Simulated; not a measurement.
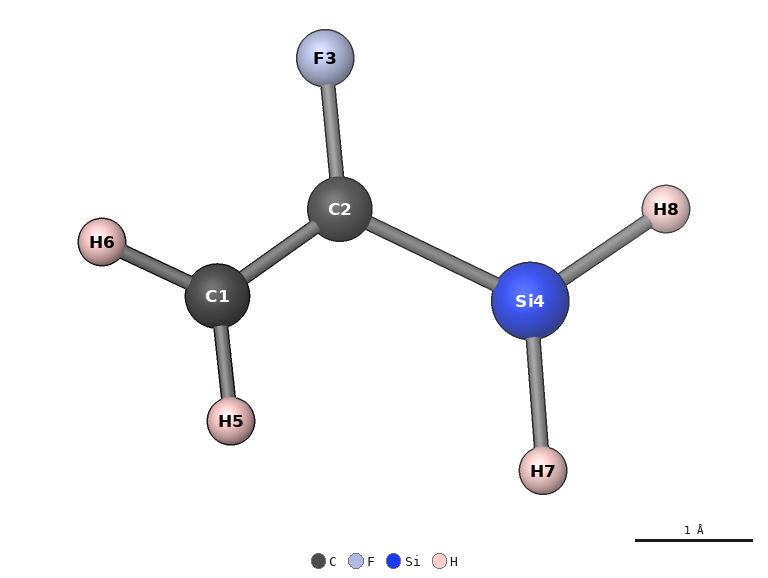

Orthographic view. Depth is shown by fading: the farther an atom, the more it takes the colour of the background. The species has charge +1 and is a spin singlet. The computed structure is the end point of a PBE-D4/def2-SVP optimisation. No frequency run is at hand to confirm it as a minimum.

Give the geometry as a Z-matrix, atoms in numerical order, with these reference atoms: 2 to 1; 3 to 2, 1; 4 to 2, 3, 1; 5 to 1, 2, 3; 6 to 1, 5, 2; 7 to 4, 2, 3; 8 to 4, 7, 5.

```
C  
C    1   1.366
F    2   1.328   1   121.8
Si   2   1.832   3   118.3   1   180.0
H    1   1.101   2   121.2   3  -179.8
H    1   1.105   5   118.3   2   179.9
H    4   1.490   2   117.2   3  -179.8
H    4   1.490   7   121.8   5   179.7
```

Cost: the run behind this (8 atoms in its input) took 12 s of wall time on 2 threads of Intel Xeon Platinum 8488C. The host was shared with other jobs. The program was a development build.
